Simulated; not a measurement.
# Conductance against length: (CF2)2 chain with isocyanide ends, between Au (111) faces with adatoms, and longer members, part 4 of 5

Aim: the decay constant of the conductance with molecular length.

DFT PBE, plane waves, PAW; relaxation of a junction, electrodes held but for their tips (the session's first sound run).

So far, conductance (G₀): step 3 (transmission, 84 atoms, molecule perfluoroalkane C2, isocyanide ends, units 2) 0.00395; step 6 (the open system, 90 atoms, molecule perfluoroalkane C4, isocyanide ends, units 4) 0.00115.

## 8. Relaxation of the scattering region, 96 atoms, molecule perfluoroalkane C6, isocyanide ends, units 6

This step: DFT PBE, plane waves, PAW; relaxation of a junction, electrodes held but for their tips.

System of this step: (CF2)6 chain with isocyanide ends, between Au (111) faces with adatoms. The cell holds 96 atoms: 74 Au, 8 C, 2 N and 12 F. Its edges and angles: a = 8.825 Å, b = 8.825 Å, c = 35.858 Å, α = 90.0°, β = 90.0°, γ = 60.0°. Electrodes: Au (111) 3x3 face with an adatom; the apex atoms were set 14.578 Å apart; the free molecule is [C-]#[N+]C(F)(F)C(F)(F)C(F)(F)C(F)(F)C(F)(F)C(F)(F)[N+]#[C-]. Regions: lower lead, 37 atoms (37 Au); bridge, 22 atoms (8 C, 2 N and 12 F); upper lead, 37 atoms (37 Au). The structure is stacked along c, and the current runs across the ab planes.

The bridge and the electrodes' tips relax, while 72 atoms stay at the lead's spacing, so that the ends still repeat as a lead.

input.yaml reads:

```yaml
crystal:
  lattice:
    - [8.8246926292, 0.0, 0.0]
    - [4.4123463146, 7.6424079975, 0.0]
    - [0.0, 0.0, 35.8576567439]
  atoms:
    - { symbol: Au, position: [0.722222222, 0.722222222, 0.0] }
    - { symbol: Au, position: [0.722222222, 0.055555556, 0.0] }
    - { symbol: Au, position: [0.722222222, 0.388888889, 0.0] }
    - { symbol: Au, position: [0.055555556, 0.722222222, 0.0] }
    - { symbol: Au, position: [0.055555556, 0.055555556, 0.0] }
    - { symbol: Au, position: [0.055555556, 0.388888889, 0.0] }
    - { symbol: Au, position: [0.388888889, 0.722222222, 0.0] }
    - { symbol: Au, position: [0.388888889, 0.055555556, 0.0] }
    - { symbol: Au, position: [0.388888889, 0.388888889, 0.0] }
    - { symbol: Au, position: [0.833333333, 0.833333333, 0.066980872] }
    - { symbol: Au, position: [0.833333333, 0.166666667, 0.066980872] }
    - { symbol: Au, position: [0.833333333, 0.5, 0.066980872] }
    - { symbol: Au, position: [0.166666667, 0.833333333, 0.066980872] }
    - { symbol: Au, position: [0.166666667, 0.166666667, 0.066980872] }
    - { symbol: Au, position: [0.166666667, 0.5, 0.066980872] }
    - { symbol: Au, position: [0.5, 0.833333333, 0.066980872] }
    - { symbol: Au, position: [0.5, 0.166666667, 0.066980872] }
    - { symbol: Au, position: [0.5, 0.5, 0.066980872] }
    - { symbol: Au, position: [0.944444444, 0.944444444, 0.133961744] }
    - { symbol: Au, position: [0.944444444, 0.277777778, 0.133961744] }
    - { symbol: Au, position: [0.944444444, 0.611111111, 0.133961744] }
    - { symbol: Au, position: [0.277777778, 0.944444444, 0.133961744] }
    - { symbol: Au, position: [0.277777778, 0.277777778, 0.133961744] }
    - { symbol: Au, position: [0.277777778, 0.611111111, 0.133961744] }
    - { symbol: Au, position: [0.611111111, 0.944444444, 0.133961744] }
    - { symbol: Au, position: [0.611111111, 0.277777778, 0.133961744] }
    - { symbol: Au, position: [0.611111111, 0.611111111, 0.133961744] }
    - { symbol: Au, position: [0.055555556, 0.055555556, 0.200942616] }
    - { symbol: Au, position: [0.055555556, 0.388888889, 0.200942616] }
    - { symbol: Au, position: [0.055555556, 0.722222222, 0.200942616] }
[... 7 lines left out ...]
    - { symbol: C, position: [0.433699512, 0.500000045, 0.317596628] }
    - { symbol: "N", position: [0.395474581, 0.500000072, 0.34893842] }
    - { symbol: C, position: [0.347597873, 0.500000087, 0.387164448] }
    - { symbol: F, position: [0.187254424, 0.642300317, 0.393425096] }
    - { symbol: F, position: [0.329554848, 0.357699756, 0.393425116] }
    - { symbol: C, position: [0.483705185, 0.500000214, 0.413038103] }
    - { symbol: F, position: [0.643549053, 0.357690187, 0.406076794] }
    - { symbol: F, position: [0.501238862, 0.642310311, 0.406076771] }
    - { symbol: C, position: [0.432604049, 0.500000301, 0.453342042] }
    - { symbol: F, position: [0.272920148, 0.642122143, 0.460104005] }
    - { symbol: F, position: [0.415041577, 0.357878717, 0.460104023] }
    - { symbol: C, position: [0.567396405, 0.50000016, 0.479677126] }
    - { symbol: F, position: [0.584958812, 0.642121783, 0.472915161] }
    - { symbol: F, position: [0.727080308, 0.357878343, 0.472915157] }
    - { symbol: C, position: [0.51629531, 0.500000162, 0.519981066] }
    - { symbol: F, position: [0.356451513, 0.64231026, 0.526942389] }
    - { symbol: F, position: [0.498761481, 0.357690143, 0.526942389] }
    - { symbol: C, position: [0.652402689, 0.500000143, 0.54585472] }
    - { symbol: F, position: [0.812746115, 0.35769992, 0.539594054] }
    - { symbol: F, position: [0.670445749, 0.642300474, 0.539594085] }
    - { symbol: "N", position: [0.604525984, 0.500000062, 0.58408075] }
    - { symbol: C, position: [0.566300843, 0.50000004, 0.615422529] }
[... 29 lines left out ...]
    - { symbol: Au, position: [0.611111111, 0.944444444, 0.933019128] }
    - { symbol: Au, position: [0.611111111, 0.277777778, 0.933019128] }
    - { symbol: Au, position: [0.944444444, 0.611111111, 0.933019128] }
    - { symbol: Au, position: [0.944444444, 0.944444444, 0.933019128] }
    - { symbol: Au, position: [0.944444444, 0.277777778, 0.933019128] }
    - { symbol: Au, position: [0.277777778, 0.611111111, 0.933019128] }
    - { symbol: Au, position: [0.277777778, 0.944444444, 0.933019128] }
    - { symbol: Au, position: [0.277777778, 0.277777778, 0.933019128] }
kpoints:
  mp_grid: { grid: [2, 2, 1] }
scf:
  occupations: { method: fermi_dirac, width: 0.1 }
hamiltonian:
  xc: pbe
relax:
  constraints:
    - { sites: [0, 1, 2, 3, 4, 5, 6, 7, 8, 9, 10, 11, 12, 13, 14, 15, 16, 17, 18, 19, 20, 21, 22, 23, 24, 25, 26, 27, 28, 29, 30, 31, 32, 33, 34, 35, 60, 61, 62, 63, 64, 65, 66, 67, 68, 69, 70, 71, 72, 73, 74, 75, 76, 77, 78, 79, 80, 81, 82, 83, 84, 85, 86, 87, 88, 89, 90, 91, 92, 93, 94, 95] }
  f_tol: 0.05
  max_steps: 35
```

Command:

```bash
dft run input.yaml --threads 16 --pin off --max-ram 61440MiB --backend cuda --events-out ev --progress --plain --runs-dir out --max-vram 78GiB
```

Numbers of over 12 decimals in the logs are rounded to 6 here.

The log of the run:

```text
[...]
SCF 1 converged in 8 iterations: F = -985505.250004 eV  dr2 = 7.68e-6
[...]
relax step   1: F+E_penalty+E_count = -985505.25000397 eV  Δ(F+E_penalty+E_count) = +0.000e0 eV  max|allowed force component| = 2.073e0 eV/Å  Δτ_max = 0.0000 Å  (8 SCF iters, dr2 threshold 6.25e-5 eV, accepted)
[...]
- { symbol: Au, position: [0.277778, 0.944444, 0.732077] }
    - { symbol: Au, position: [0.611111111, 0.277778, 0.732077] }
    - { symbol: Au, position: [0.611111111, 0.611111, 0.732077] }
    - { symbol: Au, position: [0.611111111, 0.944444, 0.732077] }
    - { symbol: Au, position: [0.944444, 0.277778, 0.732077] }
[...]
- { symbol: Au, position: [0.944444, 0.277778, 0.933019] }
    - { symbol: Au, position: [0.277777778, 0.611111, 0.933019] }
    - { symbol: Au, position: [0.277778, 0.944444, 0.933019] }
    - { symbol: Au, position: [0.277777778, 0.277778, 0.933019] }
[key lines of the parts left out:]
SCF converged after 6 iterations
```

Wall time 13 s (1 × NVIDIA GB200 with 16 threads of Arm Neoverse V2, shared host); peak memory 2 GiB.

Step by step:

```
step  energy less that of the first step (eV)  largest force component (eV/Å)
   1                                   0.0000                          2.0729
   2                                  -0.6293                          1.1287
   3                                  -0.7678                          0.3835
   4                                  -0.7808                          0.1032
   5                                  -0.7876                          0.0854
   6                                  -0.7893                          0.0431
```

The atoms that moved most (Å):

```
atom      dx      dy      dz  length
 F42  -0.004  -0.013  -0.259   0.259
 F57   0.004   0.013   0.259   0.259
 F41  -0.006   0.011  -0.257   0.257
 F56   0.006  -0.011   0.257   0.257
 C59  -0.193  -0.001   0.114   0.224
 C38   0.193   0.001  -0.114   0.224
 C40  -0.020   0.000  -0.218   0.219
 C55   0.020   0.000   0.218   0.219
```

The largest force component on a free atom ends at 0.043 eV/Å, under the limit of 0.05. The apex atoms end 14.68 Å apart, and their nearest bridge atoms lie at 1.93 Å (Au–C) and 1.93 Å (Au–C).

## 9. Transmission, 96 atoms, molecule perfluoroalkane C6, isocyanide ends, units 6

This step: DFT PBE, plane waves, PAW; transmission of a junction between electrodes.

The transmission is computed for this geometry in the same way.

input.yaml reads:

```yaml
crystal:
  lattice:
    - [8.8246926292, 0.0, 0.0]
    - [4.4123463146, 7.6424079975, 0.0]
    - [0.0, 0.0, 35.8576567439]
  atoms:
    - { symbol: Au, position: [0.722222222, 0.722222222, 4.8e-09] }
    - { symbol: Au, position: [0.722222222, 0.055555556, 4.8e-09] }
    - { symbol: Au, position: [0.722222222, 0.388888889, 4.8e-09] }
    - { symbol: Au, position: [0.055555556, 0.722222222, 4.8e-09] }
    - { symbol: Au, position: [0.055555556, 0.055555556, 4.8e-09] }
    - { symbol: Au, position: [0.055555556, 0.388888889, 4.8e-09] }
    - { symbol: Au, position: [0.388888889, 0.722222222, 4.8e-09] }
    - { symbol: Au, position: [0.388888889, 0.055555556, 4.8e-09] }
    - { symbol: Au, position: [0.388888889, 0.388888889, 4.8e-09] }
    - { symbol: Au, position: [0.833333333, 0.833333333, 0.0669808768] }
    - { symbol: Au, position: [0.833333333, 0.166666667, 0.0669808768] }
    - { symbol: Au, position: [0.833333333, 0.5, 0.0669808768] }
    - { symbol: Au, position: [0.166666667, 0.833333333, 0.0669808768] }
    - { symbol: Au, position: [0.166666667, 0.166666667, 0.0669808768] }
    - { symbol: Au, position: [0.166666667, 0.5, 0.0669808768] }
    - { symbol: Au, position: [0.5, 0.833333333, 0.0669808768] }
    - { symbol: Au, position: [0.5, 0.166666667, 0.0669808768] }
    - { symbol: Au, position: [0.5, 0.5, 0.0669808768] }
    - { symbol: Au, position: [0.944444444, 0.944444444, 0.1339617488] }
    - { symbol: Au, position: [0.944444444, 0.277777778, 0.1339617488] }
    - { symbol: Au, position: [0.944444444, 0.611111111, 0.1339617488] }
    - { symbol: Au, position: [0.277777778, 0.944444444, 0.1339617488] }
    - { symbol: Au, position: [0.277777778, 0.277777778, 0.1339617488] }
    - { symbol: Au, position: [0.277777778, 0.611111111, 0.1339617488] }
    - { symbol: Au, position: [0.611111111, 0.944444444, 0.1339617488] }
    - { symbol: Au, position: [0.611111111, 0.277777778, 0.1339617488] }
    - { symbol: Au, position: [0.611111111, 0.611111111, 0.1339617488] }
    - { symbol: Au, position: [0.055555556, 0.055555556, 0.2009426208] }
    - { symbol: Au, position: [0.055555556, 0.388888889, 0.2009426208] }
    - { symbol: Au, position: [0.055555556, 0.722222222, 0.2009426208] }
[... 7 lines left out ...]
    - { symbol: C, position: [0.455526217, 0.5001467367, 0.3144187217] }
    - { symbol: "N", position: [0.4031049482, 0.5001559389, 0.3448148197] }
    - { symbol: C, position: [0.3454033366, 0.4999645897, 0.3810828866] }
    - { symbol: F, position: [0.1858719702, 0.6437168186, 0.386262126] }
    - { symbol: F, position: [0.3299416421, 0.3560164655, 0.3862006667] }
    - { symbol: C, position: [0.4809669578, 0.5000103332, 0.4100478032] }
    - { symbol: F, position: [0.6376494858, 0.355544894, 0.4030732573] }
    - { symbol: F, position: [0.4932108218, 0.6444473829, 0.4030552624] }
    - { symbol: C, position: [0.4314681797, 0.5000796687, 0.4522840982] }
    - { symbol: F, position: [0.2739239945, 0.644697589, 0.4585250548] }
    - { symbol: F, position: [0.4182255588, 0.3556400182, 0.4585305195] }
    - { symbol: C, position: [0.5685318203, 0.4999203313, 0.4807350394] }
    - { symbol: F, position: [0.5817744412, 0.6443599818, 0.4744886182] }
    - { symbol: F, position: [0.7260760055, 0.355302411, 0.4744940829] }
    - { symbol: C, position: [0.5190330422, 0.4999896668, 0.5229713345] }
    - { symbol: F, position: [0.3623505142, 0.644455106, 0.5299458804] }
    - { symbol: F, position: [0.5067891782, 0.3555526171, 0.5299638752] }
    - { symbol: C, position: [0.6545966634, 0.5000354103, 0.5519362511] }
    - { symbol: F, position: [0.8141280298, 0.3562831814, 0.5467570116] }
    - { symbol: F, position: [0.6700583579, 0.6439835345, 0.5468184709] }
    - { symbol: "N", position: [0.5968950518, 0.4998440611, 0.588204318] }
    - { symbol: C, position: [0.544473783, 0.4998532633, 0.618600416] }
[... 29 lines left out ...]
    - { symbol: Au, position: [0.611111111, 0.944444444, 0.9330191328] }
    - { symbol: Au, position: [0.611111111, 0.277777778, 0.9330191328] }
    - { symbol: Au, position: [0.944444444, 0.611111111, 0.9330191328] }
    - { symbol: Au, position: [0.944444444, 0.944444444, 0.9330191328] }
    - { symbol: Au, position: [0.944444444, 0.277777778, 0.9330191328] }
    - { symbol: Au, position: [0.277777778, 0.611111111, 0.9330191328] }
    - { symbol: Au, position: [0.277777778, 0.944444444, 0.9330191328] }
    - { symbol: Au, position: [0.277777778, 0.277777778, 0.9330191328] }
kpoints:
  mp_grid: { grid: [4, 4, 1] }
scf:
  occupations: { method: fermi_dirac, width: 0.1 }
hamiltonian:
  xc: pbe
output:
  transmission: { leads: [[87, 0]], e_range: [-0.7, 0.7], de: 0.035, kmesh: [4, 4] }
  dos: { projected: true, e_range: [-5, 4] }
  write_potential: true
  write_density: true
  volumetric_format: npy
```

The log of the run:

```text
[...]
Crystal: 96 atoms, lattice volume = 2418.309 Å³
Basis set: ecut = 420 eV, 47249 PW (Γ)
Bands: 920, of which v1, the nominal top of the filled ones, is band 766 counted from 1 (765 counted from 0)
Symmetry: 2 space group operations
[...]
k-points: 10 of 16
[...]
transmission: 495 of 550 steps passed
[...]
SCF converged after 10 iterations
[...]
--- Transmission ---
  basis      : 595 plane waves across, 55 finite elements along
  points     : 10, standing for a mesh of 4 x 4
  on the GPU : 10 of these points
[...]
filled         : 0.8 meV under the level at which it is neutral
    channels       : 7.687500e0 a spin
[...]
junction   : crystal 0 to crystal 0, -0.50 to 32.95 Å
    transmission   : 3.199765e-4 a spin
[...]
resistance     : 2.6501e1 Ω µm² beyond half of each lead's own
```

Wall time 3.6 min (1 × NVIDIA GB200 with 16 threads); peak memory 20 GiB; 27 min of CPU time.

Table of transmission, one spin by energy, zero at the Fermi level:

```
energy (eV)  transmission, one spin
     -0.700                  2.5e-5
     -0.595                  3.3e-5
     -0.490                  4.5e-5
     -0.385                  6.5e-5
     -0.315                  8.4e-5
     -0.210                  1.3e-4
     -0.105                  2.0e-4
      0.000                  3.2e-4
      0.105                  5.3e-4
      0.210                  9.1e-4
      0.315                 0.00153
      0.385                 0.00212
      0.490                 0.00403
      0.595                 0.00820
      0.700                  0.0179
```

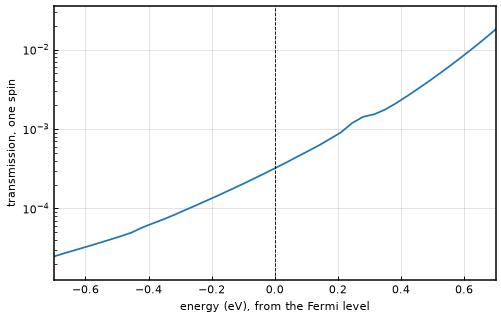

Transmission, one spin against energy.

The conductance is 3.3e-4 G₀. The conductance is 0.28 times that of the last run that gave one. The lead's Hamiltonian steps by 21.1 meV, which the program lets pass, though it counts in the error estimate. The largest term of the program's error estimate is 230 %, from band edges of the leads and from resonances.

## 10. Side by side

Times are for 1 × NVIDIA GB200 with 16 threads of Arm Neoverse V2, shared host. The runs compared:

```
no.                             molecule  units  transmission at the Fermi level  step of the lead's Hamiltonian (meV)  conductance per area (S/m²)  conductance (G₀)  added resistance times area (Ω um²)     time  memory (GiB)
  1  perfluoroalkane C2, isocyanide ends      2                         0.003878                                  20.5                      4.54e11          0.003949                                2.203  3.2 min            18
  2  perfluoroalkane C4, isocyanide ends      4                         0.001129                                  20.7                      1.33e11          0.001154                                7.544  4.2 min            19
  3  perfluoroalkane C6, isocyanide ends      6                          3.20e-4                                  21.1                      3.77e10           3.28e-4                                26.50  3.6 min            20
```

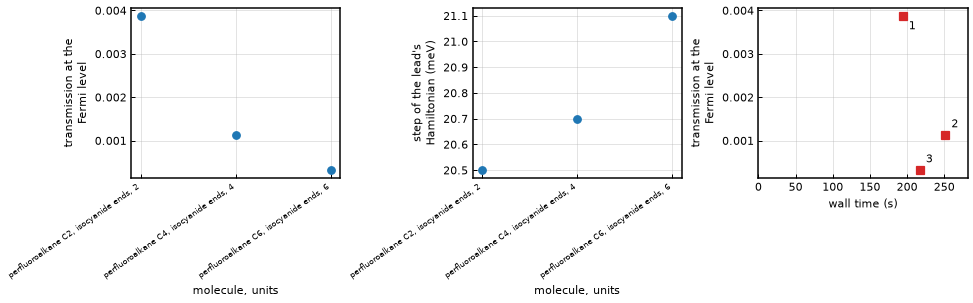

The series as plots; the last panel sets the first result against cost, with the runs numbered as in the table.

[end of part 4 of 5]

[Logs are printed without paths, hosts, clocks, repeated set-up lines and the standing remarks that a program may print on its own settings, such as how far it seeks lower states.]

[Hosts, paths, dates, database ids (printed as entryN), source tags and the programs' standing remarks are cut or masked in the printed files.]
